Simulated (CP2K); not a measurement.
# CH5ClSeSi (SMILES ClC[SiH2][SeH]): PM3

What is the energy difference between two shapes of CH5ClSeSi at PM3? 

The calculation is run with CP2K 2026.2.

3 further runs of the same task are left out: 1 that didn't finish, 2 set aside as unsound or not needed.

### 1 The structure to begin with

CH5ClSeSi: 9 atoms, total charge 0, spin state singlet. As SMILES, `ClC[SiH2][SeH]`. The shape comes from GFN2-xTB, which is rough for such elements, and wasn't checked as a minimum. This is one conformer, not always the lowest.

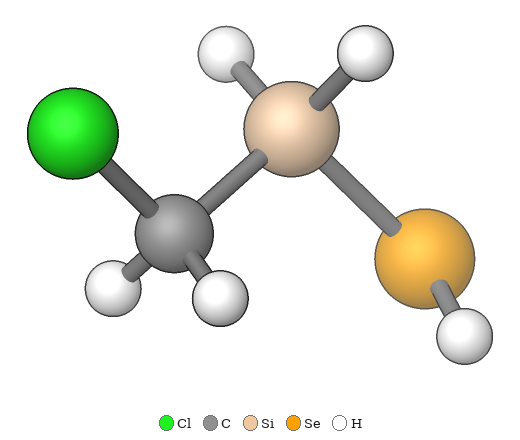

The structure, seen from a chosen angle (chlorine green, carbon grey, silicon light orange, selenium orange, hydrogen white).

### 2 Energy and forces at PM3

Contents of mol.inp:

```
&global
  project mol
  run_type ENERGY_FORCE
  print_level MEDIUM
&end global

&force_eval
  method QUICKSTEP
  &dft
    charge 0
    multiplicity 1
    ! Quickstep
    &qs
      method PM3
      eps_default 1.0E-10
      &se
        &coulomb
          cutoff [angstrom] 50
          rc_range [angstrom] 0
        &end coulomb
        &exchange
          cutoff [angstrom] 50
          rc_range [angstrom] 0
        &end exchange
      &end se
    &end qs
    ! isolated system
    &poisson
      periodic NONE
      poisson_solver ANALYTIC
    &end poisson
    &scf
      scf_guess ATOMIC
      eps_scf 1.0E-06
      max_scf 40
      &ot ON
        minimizer DIIS
        preconditioner FULL_ALL
      &end ot
      &outer_scf
        eps_scf 1.0E-06
        max_scf 5
      &end outer_scf
    &end scf
    ! extra output
    &print
      &moments
        periodic F
        reference COM
        max_moment 1
      &end moments
      &mo_cubes
        nlumo 1
        nhomo -1
        write_cube F
      &end mo_cubes
      &hirshfeld OFF
      &end hirshfeld
    &end print
  &end dft
  &subsys
    ! vacuum box
    &cell
      abc [angstrom] 19.4 20.9 18.8
      periodic NONE
    &end cell
    &coord
      Cl    -0.354270     2.559900    -0.313800
      C     -0.714070     0.810650    -0.365580
      Si     0.866210    -0.150980     0.110780
      Se     0.369990    -2.385560     0.104880
      H     -1.542750     0.640280     0.319320
      H     -1.051280     0.587560    -1.376110
      H      1.890050     0.001380    -0.912380
      H      1.296300     0.250620     1.446600
      H     -0.760170    -2.313840     0.986290
    &end coord
    &topology
      &center_coordinates
      &end center_coordinates
    &end topology
  &end subsys
  ! extra output
  &print
    &forces ON
    &end forces
  &end print
&end force_eval
```

Run with:

```bash
$ OMP_NUM_THREADS=1 cp2k.psmp -i mol.inp -o mol.out
```

Output:

```text
CP2K| version string:                                       CP2K version 2026.2
[...]
 GLOBAL| Method name                                                        CP2K
[...]
 GLOBAL| Run type                                                   ENERGY_FORCE
[...]
                             - Atoms:                                          9
[...]
                             - Spherical basis functions:                     21
[...]
 Number of electrons:                                                         26
[...]
     1 OT DIIS     0.15E+00    0.0     0.30230183       -24.8372409719 -2.48E+01
[...]
     6 OT DIIS     0.15E+00    0.0     0.00000052       -28.6454959874 -2.58E-10
  *** SCF run converged in     6 steps ***
  Core-core repulsion energy [eV]:                           1289.80629605979993
  Core Hamiltonian energy [eV]:                             -1170.28242989857176
  Two-electron integral energy [eV]:                        -1798.01490647225091
  Electronic energy [eV]:                                   -2069.28988313469699
  Total energy [eV]:                                         -779.48358707489729
  Atomic reference energy [eV]:                               779.37379942874702
  Heat of formation [kcal/mol]:                                -2.53176346599103
[...]
 SE_DIPOLE| Moment [Debye]          0.60347681      -0.80190511      -0.42114010
 SE_DIPOLE| Derivative [a.u.]       0.00000000       0.00000000       0.00000000
 *** WARNING in qs_scf_post_se.F:140 :: Printing of MO cube files not ***
 *** implemented for Semi-Empirical method.                           ***
 ENERGY| Total FORCE_EVAL ( QS ) energy [hartree]            -28.645495987432838
 FORCES| Atomic forces [hartree/bohr]
 FORCES|   Atom     x               y               z               |f|
 FORCES|      1  3.45106465E-03 -8.66084089E-03  1.20094593E-03   9.40012145E-03
 FORCES|      2  1.53074496E-02  8.38414414E-03  3.48739538E-03   1.77981407E-02
 FORCES|      3 -1.85208510E-02  3.08613403E-02 -3.73763044E-03   3.61858277E-02
 FORCES|      4 -1.07226034E-03 -2.55118662E-02 -4.70743738E-03   2.59646880E-02
 FORCES|      5 -4.40675347E-03 -4.71714120E-03  4.28036694E-03   7.74547858E-03
 FORCES|      6 -1.98437556E-03 -4.83615981E-03 -5.93118261E-03   7.90601766E-03
 FORCES|      7  6.96300289E-03  1.02938442E-03 -4.25445733E-03   8.22456374E-03
 FORCES|      8  4.11380902E-03  3.16241439E-03  5.80075782E-03   7.78287098E-03
 FORCES|      9 -3.85108580E-03  2.88724884E-04  3.86124169E-03   5.46108151E-03
 FORCES| Sum    -3.95516953E-16 -5.32560107E-16 -3.46944695E-16
 FORCES| Total atomic force                                       7.48615087E-16
[...]
```

It took 1.3 s on 1 thread of Intel Xeon Platinum 8375C at 2.90GHz (Ice Lake), shared host; peak memory 0.19 GiB.

### 3 The distorted shape at the same level

Contents of job.inp:

```
&FORCE_EVAL
  METHOD Quickstep
  &DFT
    &QS
      METHOD PM3
      EPS_DEFAULT 1.0E-10
      &SE
        &COULOMB
          CUTOFF [angstrom] 50
          RC_RANGE [angstrom] 0
        &END COULOMB
        &EXCHANGE
          CUTOFF [angstrom] 50
          RC_RANGE [angstrom] 0
        &END EXCHANGE
      &END SE
    &END QS
    # no periodic images
    &POISSON
      PERIODIC NONE
      POISSON_SOLVER ANALYTIC
    &END POISSON
    # self-consistent field
    &SCF
      SCF_GUESS ATOMIC
      EPS_SCF 1.0E-06
      MAX_SCF 40
      &OT
        MINIMIZER DIIS
        PRECONDITIONER FULL_ALL
      &END OT
      &OUTER_SCF
        EPS_SCF 1.0E-06
        MAX_SCF 5
      &END OUTER_SCF
    &END SCF
    # extra output
    &PRINT
      &MOMENTS
        PERIODIC F
        REFERENCE COM
        MAX_MOMENT 1
      &END MOMENTS
      &MO_CUBES
        NLUMO 1
        NHOMO -1
        WRITE_CUBE F
      &END MO_CUBES
      &HIRSHFELD OFF
      &END HIRSHFELD
    &END PRINT
  &END DFT
  # atoms, cell and kinds
  &SUBSYS
    # box in angstrom
    &CELL
      ABC 19.4 20.9 18.8
      PERIODIC NONE
    &END CELL
    &COORD
      Cl    -0.326103     2.561129    -0.327578
      C     -0.733046     0.853657    -0.370943
      Si     0.869983    -0.162151     0.107141
      Se     0.365224    -2.375289     0.072220
      H     -1.522818     0.663254     0.305268
      H     -1.050587     0.592137    -1.344879
      H      1.883375    -0.012563    -0.936209
      H      1.294716     0.219909     1.461132
      H     -0.772941    -2.334739     0.979084
    &END COORD
    &TOPOLOGY
      &CENTER_COORDINATES
      &END CENTER_COORDINATES
    &END TOPOLOGY
  &END SUBSYS
  # extra output
  &PRINT
    &FORCES ON
    &END FORCES
  &END PRINT
&END FORCE_EVAL
&GLOBAL
  PROJECT_NAME job
  RUN_TYPE ENERGY_FORCE
  PRINT_LEVEL MEDIUM
&END GLOBAL
```

Run with:

```bash
$ OMP_NUM_THREADS=1 cp2k.psmp job.inp > job.out
```

Output:

```text
CP2K| version string:                                       CP2K version 2026.2
[...]
 GLOBAL| Method name                                                        CP2K
[...]
 GLOBAL| Run type                                                   ENERGY_FORCE
[...]
                             - Atoms:                                          9
[...]
                             - Spherical basis functions:                     21
[...]
 Number of electrons:                                                         26
[...]
     1 OT DIIS     0.15E+00    0.0     0.30261703       -24.8212706200 -2.48E+01
[...]
     5 OT DIIS     0.15E+00    0.0     0.00000085       -28.6417086865 -1.12E-09
  *** SCF run converged in     5 steps ***
  Core-core repulsion energy [eV]:                           1292.65308382090529
  Core Hamiltonian energy [eV]:                             -1170.34624699342294
  Two-electron integral energy [eV]:                        -1803.37473240514601
  Electronic energy [eV]:                                   -2072.03361319599571
  Total energy [eV]:                                         -779.38052937509065
  Atomic reference energy [eV]:                               779.37379942874702
  Heat of formation [kcal/mol]:                                -0.15519626185887
[...]
 SE_DIPOLE| Moment [Debye]          0.60231826      -0.83003722      -0.49435617
 SE_DIPOLE| Derivative [a.u.]       0.00000000       0.00000000       0.00000000
 *** WARNING in qs_scf_post_se.F:140 :: Printing of MO cube files not ***
 *** implemented for Semi-Empirical method.                           ***
 ENERGY| Total FORCE_EVAL ( QS ) energy [hartree]            -28.641708686511208
 FORCES| Atomic forces [hartree/bohr]
 FORCES|   Atom     x               y               z               |f|
 FORCES|      1  3.45524200E-03 -1.72244994E-03  1.10150872E-03   4.01482908E-03
 FORCES|      2  4.37572816E-02  2.93430106E-03  1.12364228E-02   4.52721439E-02
 FORCES|      3 -2.10173224E-02  3.74458139E-02 -3.34463120E-03   4.30709110E-02
 FORCES|      4 -4.79786613E-03 -2.88166280E-02 -3.33435343E-03   2.94029842E-02
 FORCES|      5 -2.18537120E-02 -6.35445189E-03  2.04355960E-02   3.05872093E-02
 FORCES|      6 -8.74602255E-03 -8.13661895E-03 -2.85129874E-02   3.09142027E-02
 FORCES|      7  6.22471389E-03  1.21653939E-03 -2.39389923E-03   6.77921711E-03
 FORCES|      8  3.98985423E-03  2.98450286E-03  3.02602667E-03   5.82949667E-03
 FORCES|      9 -1.01216864E-03  4.48991612E-04  1.78631708E-03   2.10166780E-03
 FORCES| Sum    -2.49800181E-16  3.12250226E-17 -9.71445147E-17
 FORCES| Total atomic force                                       2.69837338E-16
[...]
```

It took 1.3 s on 1 thread of Intel Xeon Platinum 8375C at 2.90GHz (Ice Lake), shared host; peak memory 0.19 GiB.

### 4 Summary of results

Level: PM3.

| quantity | value |
| --- | --- |
| first shape: total energy | -28.64550 Eh |
| first shape: dipole moment | 1.09 D |
| first shape: heat of formation at this unrelaxed shape | -2.5 kcal/mol |
| first shape: largest force on an atom | 1.861 eV/Å |
| distorted shape: total energy | -28.64171 Eh |
| distorted shape: dipole moment | 1.14 D |
| distorted shape: heat of formation at this unrelaxed shape | -0.2 kcal/mol |
| distorted shape: largest force on an atom | 2.328 eV/Å |
| energy change with the atoms displaced | 0.103 eV |

With the atoms displaced the energy rises by 0.10 eV (9.9 kJ/mol). The first shape isn't relaxed at this level, so the change isn't measured from a minimum. The largest force (first shape) is 1.86 eV/Å: the shape isn't a stationary point for this species at this level.
